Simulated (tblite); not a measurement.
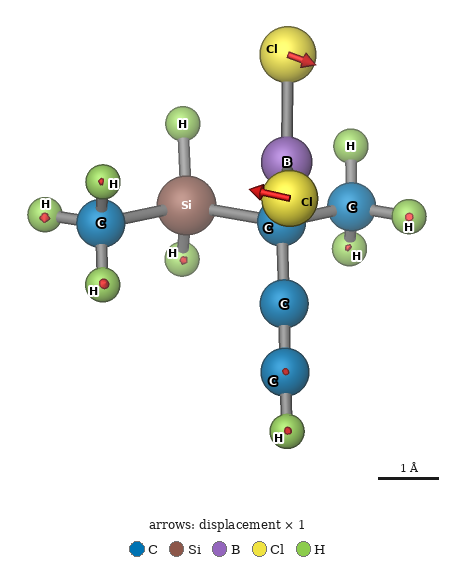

A relaxation of C5H9BCl2Si. The starting structure is drawn; red arrows show the displacements, at their true length. The two geometries are superimposed by the best rigid fit.

Style: ball-and-stick. Shown at a tilt.

Level of theory: GFN2-xTB geometry optimisation, gas phase in tblite 0.8.0. 

> Atoms of which element are displaced furthest, and by how much?

Chlorine: up to 0.75 Å, against 0.18 Å for hydrogen.

> What happened in the run?

The energy falls by 11.0 kcal/mol in 81 geometry steps. A Cl atom moves most after the best rigid fit: 0.75 Å. Largest moves by element: Cl 0.75 Å, H 0.18 Å, C 0.09 Å, Si 0.04 Å, B 0.02 Å. Near-neighbour distances that change, for instance: B–Cl 1.842 → 1.728 Å, C–Si 1.875 → 1.959 Å, B–C 1.622 → 1.565 Å, C–H 1.122 → 1.088 Å. Among the angles between lasting bonds that change: C–C–B 109.3° → 114.9°, C–Si–H 109.5° → 104.1°, C–C–Si 108.9° → 105.2°. Among other motions, groups turn about B–C by about 25°.

Time and hardware: the GFN2-xTB geometry optimisation behind this (18 atoms in its input) took 1.5 s of wall time on one thread of Arm Neoverse N1, with a peak memory of 0.18 GiB. The host was shared with other jobs.
